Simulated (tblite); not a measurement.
Run report: CH8O4Si2, geometry relaxation (part 1 of 2)

The run: geometry relaxation of CH8O4Si2, SMILES CO[SiH2]O[SiH](O)O. Method and program: GFN2-xTB geometry optimisation, gas phase (tblite 0.8.0).

It belongs to a series of runs on one base structure; here: H on Si replaced by OCH3.

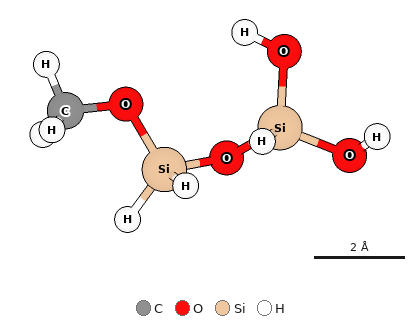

The structure as given in the input (ball-and-stick view, seen on its broad side). Bond lengths as drawn: C–H 1.09 to 1.12 Å, C–O 1.37 Å, H–O 0.99 to 1.01 Å, H–Si 1.47 Å and O–Si 1.70 to 1.74 Å.

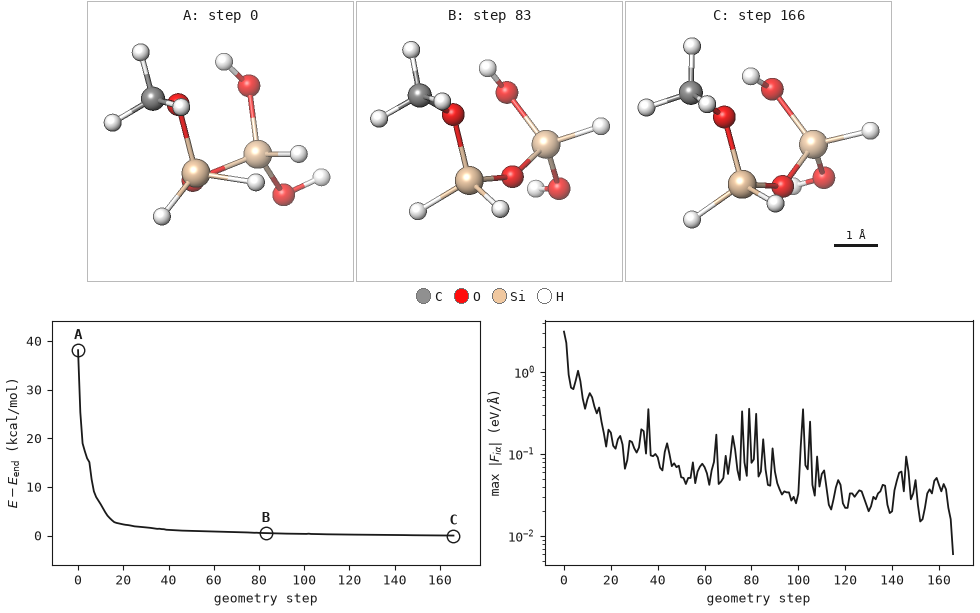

Frames of the relaxation (ball-and-stick view, seen at a tilt) above the curves, on which the letters mark them (steps are counted from 0).

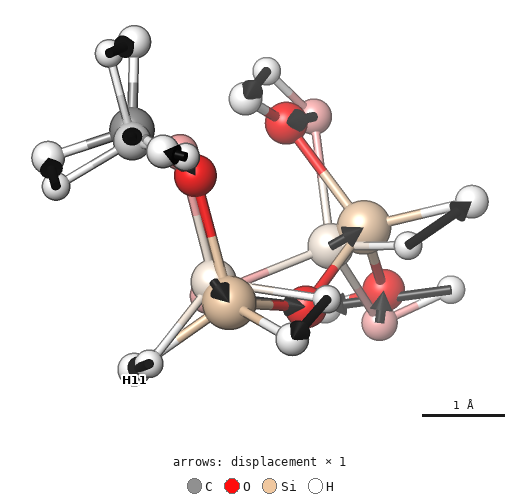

Start (faint) and end (solid) with the displacements as black arrows, at true length (ball-and-stick view, seen at a tilt). The two geometries are laid on each other by the best rigid fit. The atom that moves furthest after the best rigid fit is H14 (1.60 Å). By element the largest moves are H 1.60 Å, O 1.36 Å, Si 0.49 Å, C 0.31 Å. Distances before and after: Si3–O4 1.724 → 1.604 Å, O4–Si5 1.738 → 1.636 Å, Si5–O7 1.725 → 1.623 Å, Si5–O6 1.711 → 1.610 Å. Among the angles that change: Si3–O4–Si5 105.6° → 141.2°, Si5–O6–H14 106.2° → 121.2°, C1–O2–Si3 114.6° → 127.1°. After 166 geometry steps the energy has fallen by 38.1 kcal/mol. The largest force component goes from 3.1 to 0.006 eV/Å. (Atoms are counted from 1 in the order of the input.)

The input that produced these results follows, with the program's output.

The input:
```
{"job": {"kind": "relax", "xc": "GFN2-xTB", "basis": "xTB"}, "charge": 0, "multiplicity": 1}
C     -2.796800    -0.035300    -0.161400
O     -1.473500     0.324300    -0.117700
Si    -0.418200    -0.755900    -0.908600
O      0.942100     0.121800    -1.501500
Si     2.020400     0.283300    -0.147700
O      3.655400     0.091700    -0.612400
O      1.885200     1.862700     0.533700
H     -3.050800    -0.926600     0.421700
H     -3.362100     0.806400     0.319900
H     -3.215200    -0.123900    -1.175500
H     -1.073900    -1.557600    -1.948000
H      0.084700    -1.701700     0.097200
H      1.651000    -0.733000     0.848900
H      4.198500     0.174700     0.229700
H      0.948800     2.177100     0.594300
```

The first line tells a small driver script what to run in tblite; the rest is the geometry in Å.

Launched with:
```bash
OMP_NUM_THREADS=1 python <driver script> task.json out
```

Log:
```
step      E/eV     max force
  0    -711.47908    3.379
  1    -712.03347    2.373
  2    -712.30993    1.195
  3    -712.38080    0.910
  4    -712.44342    0.702
  5    -712.47762    0.905
  6    -712.63178    1.222
  7    -712.73801    0.958
  8    -712.78867    0.521
  9    -712.82112    0.418
 10    -712.85263    0.592
 11    -712.88885    0.681
 12    -712.92342    0.601
 13    -712.95425    0.394
 14    -712.97602    0.367
 15    -712.99542    0.449
 16    -713.01235    0.315
 17    -713.01936    0.201
 18    -713.02395    0.179
 19    -713.02842    0.226
 20    -713.03269    0.216
 21    -713.03628    0.128
 22    -713.03845    0.118
 23    -713.04174    0.160
 24    -713.04613    0.182
 25    -713.05003    0.145
 26    -713.05216    0.094
 27    -713.05359    0.092
 28    -713.05522    0.156
 29    -713.05737    0.166
 30    -713.05937    0.131
 31    -713.06140    0.124
 32    -713.06345    0.127
 33    -713.06669    0.210
 34    -713.06971    0.197
 35    -713.07228    0.105
 36    -713.07130    0.481
 37    -713.07451    0.097
 38    -713.07541    0.094
 39    -713.08021    0.130
 40    -713.08139    0.111
 41    -713.08260    0.069
 42    -713.08332    0.068
 43    -713.08443    0.112
 44    -713.08583    0.143
 45    -713.08719    0.130
 46    -713.08807    0.077
 47    -713.08861    0.103
 48    -713.08915    0.081
 49    -713.09016    0.085
 50    -713.09104    0.065
 51    -713.09174    0.056
 52    -713.09219    0.046
 53    -713.09267    0.062
 54    -713.09316    0.060
 55    -713.09358    0.098
 56    -713.09385    0.052
 57    -713.09413    0.080
 58    -713.09450    0.089
 59    -713.09529    0.095
 60    -713.09579    0.083
 61    -713.09622    0.067
 62    -713.09650    0.048
 63    -713.09690    0.087
 64    -713.09733    0.116
 65    -713.09768    0.194
 66    -713.09840    0.054
 67    -713.09893    0.057
 68    -713.09963    0.065
 69    -713.10030    0.124
 70    -713.10144    0.074
 71    -713.10234    0.133
 72    -713.10231    0.189
 73    -713.10322    0.169
 74    -713.10372    0.087
 75    -713.10443    0.061
 76    -713.10537    0.401
 77    -713.10666    0.096
 78    -713.10744    0.058
 79    -713.10685    0.454
 80    -713.10837    0.080
 81    -713.10881    0.090
 82    -713.10909    0.424
 83    -713.11045    0.055
 84    -713.11086    0.066
 85    -713.11125    0.205
 86    -713.11154    0.080
 87    -713.11177    0.052
 88    -713.11280    0.047
 89    -713.11357    0.181
 90    -713.11436    0.070
 91    -713.11467    0.045
 92    -713.11496    0.063
 93    -713.11524    0.053
 94    -713.11545    0.050
 95    -713.11572    0.043
 96    -713.11594    0.042
 97    -713.11613    0.033
 98    -713.11635    0.034
 99    -713.11665    0.033
100    -713.11704    0.038
101    -713.11739    0.140
102    -713.11529    0.375
103    -713.11778    0.084
104    -713.11800    0.075
105    -713.11803    0.266
106    -713.11907    0.050
107    -713.11941    0.038
108    -713.12013    0.103
109    -713.12052    0.042
110    -713.12087    0.066
111    -713.12119    0.069
112    -713.12141    0.046
113    -713.12157    0.031
114    -713.12177    0.028
115    -713.12198    0.034
116    -713.12231    0.049
117    -713.12275    0.057
118    -713.12320    0.045
119    -713.12344    0.025
120    -713.12356    0.022
121    -713.12367    0.024
122    -713.12379    0.033
123    -713.12393    0.034
124    -713.12408    0.033
125    -713.12421    0.036
126    -713.12434    0.050
127    -713.12444    0.049
128    -713.12451    0.037
129    -713.12455    0.025
130    -713.12459    0.021
131    -713.12466    0.027
132    -713.12477    0.031
133    -713.12492    0.032
134    -713.12512    0.044
135    -713.12536    0.047
136    -713.12560    0.055
137    -713.12579    0.055
138    -713.12591    0.036
139    -713.12599    0.024
140    -713.12608    0.026
141    -713.12627    0.037
142    -713.12661    0.055
143    -713.12715    0.067
144    -713.12779    0.064
145    -713.12832    0.037
146    -713.12865    0.095
147    -713.12893    0.062
148    -713.12913    0.029
149    -713.12927    0.033
150    -713.12934    0.050
151    -713.12940    0.026
152    -713.12947    0.020
153    -713.12957    0.019
154    -713.12965    0.028
155    -713.12975    0.043
156    -713.12990    0.050
157    -713.13012    0.047
158    -713.13039    0.048
159    -713.13068    0.053
160    -713.13100    0.046
161    -713.13136    0.039
162    -713.13166    0.045
163    -713.13186    0.038
164    -713.13198    0.022
165    -713.13205    0.016
166    -713.13208    0.007
```

Trajectory as extended XYZ (Å, eV, eV/Å), 15 of the 167 frames kept, from step=0 to step=166:
```
15
Properties=species:S:1:pos:R:3:forces:R:3 step=0 energy=-711.47908
C    -2.7968   -0.0353   -0.1614   -1.9070   1.1600   0.6820
O    -1.4735    0.3243   -0.1177    1.8340  -1.4680  -1.3910
Si   -0.4182   -0.7559   -0.9086    0.5240   1.5100  -0.2190
O     0.9421    0.1218   -1.5015   -0.4980  -1.2170   3.1130
Si    2.0204    0.2833   -0.1477    0.9160   1.8560  -1.0380
O     3.6554    0.0917   -0.6124   -1.4080   0.3820   2.3340
O     1.8852    1.8627    0.5337   -1.2470  -1.8430  -0.9450
H    -3.0508   -0.9266    0.4217    0.3040  -0.1040  -0.2040
H    -3.3621    0.8064    0.3199    0.2840  -0.4730  -0.2560
H    -3.2152   -0.1239   -1.1755    0.3370  -0.1890   0.1830
H    -1.0739   -1.5576   -1.9480    0.2380   0.4940  -0.0580
H     0.0847   -1.7017    0.0972   -0.5050  -0.0850  -0.1870
H     1.6510   -0.7330    0.8489    0.5760   0.4720  -0.0950
H     4.1985    0.1747    0.2297   -0.8120  -0.0900  -1.8270
H     0.9488    2.1771    0.5943    1.3630  -0.4040  -0.0920
15
Properties=species:S:1:pos:R:3:forces:R:3 step=12 energy=-712.92342
C    -2.8316    0.0036   -0.1838   -0.1820   0.0120   0.1480
O    -1.4653    0.2474   -0.3383   -0.2150  -0.2250  -0.1990
Si   -0.4521   -0.8907   -0.9098   -0.0090  -0.1370   0.2750
O     0.9428   -0.1127   -1.0347   -0.0430  -0.2050  -0.2010
Si    2.0467    0.3177    0.0528    0.1310  -0.2540   0.3620
O     3.4686    0.1436   -0.6837    0.0800  -0.0530   0.0120
O     1.8513    1.8718    0.4490   -0.0310   0.1200   0.1790
H    -2.9879   -0.8820    0.4322   -0.0750  -0.1220  -0.0490
H    -3.2740    0.8498    0.3270   -0.0650   0.2820   0.1190
H    -3.3603   -0.1297   -1.1363    0.3000  -0.0480   0.0550
H    -0.8141   -1.2787   -2.2682    0.0930  -0.0870   0.0910
H    -0.3093   -1.9766    0.1098   -0.1730   0.2980  -0.4920
H     1.9810   -0.6146    1.1965   -0.0090   0.3570  -0.1700
H     4.2317    0.2538   -0.1271    0.1650   0.0720  -0.1210
H     0.9681    2.2053    0.5870    0.0330  -0.0100  -0.0110
15
Properties=species:S:1:pos:R:3:forces:R:3 step=24 energy=-713.04613
C    -2.8765    0.0192   -0.1702   -0.0410   0.0010   0.0330
O    -1.5133    0.1966   -0.4064   -0.0260  -0.0220   0.0000
Si   -0.4840   -0.9403   -0.9429    0.0420   0.0630  -0.1660
O     0.9734   -0.2888   -0.8129    0.0200   0.0300   0.0220
Si    2.1141    0.3088    0.1665   -0.0460   0.0720  -0.1520
O     3.4610    0.1086   -0.7008    0.0910   0.0050   0.0970
O     1.8676    1.8836    0.4857    0.0270  -0.0460  -0.0700
H    -3.0546   -0.8539    0.4597    0.0070  -0.0620   0.0260
H    -3.2534    0.9029    0.3448   -0.0100   0.0540  -0.0520
H    -3.4225   -0.1239   -1.1056    0.0250   0.0550  -0.0180
H    -0.6374   -1.2424   -2.3675   -0.0230   0.0620   0.1200
H    -0.5900   -2.1121   -0.0859    0.0060  -0.1580   0.0690
H     2.1279   -0.4387    1.4059    0.0480  -0.0930   0.1190
H     4.3112    0.3901   -0.3722   -0.1430   0.0420  -0.0270
H     0.9722    2.1982    0.5742    0.0230  -0.0040   0.0000
15
Properties=species:S:1:pos:R:3:forces:R:3 step=36 energy=-713.07130
C    -2.9077    0.0353   -0.1720    0.0310  -0.0550   0.0390
O    -1.5277    0.1293   -0.3584    0.0010  -0.0070   0.0200
Si   -0.5022   -0.9912   -0.9354   -0.0080  -0.0330   0.0290
O     0.9656   -0.3876   -0.7022   -0.0090  -0.0370   0.0280
Si    2.1370    0.2678    0.1953    0.0160  -0.0240   0.1030
O     3.5104    0.0249   -0.6199    0.3220   0.3520   0.0640
O     1.9125    1.8670    0.3845    0.0020   0.0110  -0.0090
H    -3.1533   -0.8187    0.4620   -0.0060  -0.0350   0.0510
H    -3.2440    0.9505    0.3199   -0.0190  -0.0230  -0.0870
H    -3.4347   -0.0962   -1.1218    0.0820   0.0980   0.0050
H    -0.6325   -1.1510   -2.3775   -0.0150   0.0110  -0.0440
H    -0.6388   -2.2532   -0.2015    0.0100   0.0610  -0.0050
H     2.2327   -0.4001    1.4873   -0.1160   0.0100  -0.0380
H     4.2400    0.6312   -0.4573   -0.3300  -0.2840  -0.1370
H     1.0383    2.2001    0.5695    0.0410  -0.0460  -0.0200
15
Properties=species:S:1:pos:R:3:forces:R:3 step=47 energy=-713.08861
C    -2.8967    0.0333   -0.1666    0.0430  -0.0040   0.0110
O    -1.5056    0.0939   -0.2628    0.0240  -0.0030  -0.0140
Si   -0.5008   -1.0037   -0.9166    0.0210  -0.0080  -0.0030
O     0.9807   -0.4294   -0.6970   -0.0170  -0.0030   0.0180
Si    2.1376    0.2452    0.2100   -0.0240   0.0210  -0.0430
O     3.5316    0.0287   -0.5756    0.0620  -0.0100   0.0290
O     1.9342    1.8523    0.3405   -0.0150   0.0300   0.0420
H    -3.2037   -0.8129    0.4537   -0.0080   0.0180  -0.0070
H    -3.2394    0.9621    0.2919   -0.0300  -0.0200  -0.0080
H    -3.3592   -0.0770   -1.1516    0.0490   0.0150   0.0240
H    -0.6699   -1.0972   -2.3624   -0.0120   0.0040  -0.0130
H    -0.6241   -2.2880   -0.2264   -0.0050   0.0020  -0.0030
H     2.1472   -0.4114    1.5066    0.0250   0.0130  -0.0050
H     4.1906    0.7181   -0.5317   -0.0770  -0.0630  -0.0280
H     1.0732    2.1939    0.5604   -0.0350   0.0080   0.0000
```

Time and hardware: the GFN2-xTB geometry optimisation behind this (15 atoms in its input) took 1.2 s (wall time) on one thread of Arm Neoverse V1, with a peak memory of 0.18 GiB. The host was shared, so the time is rough.
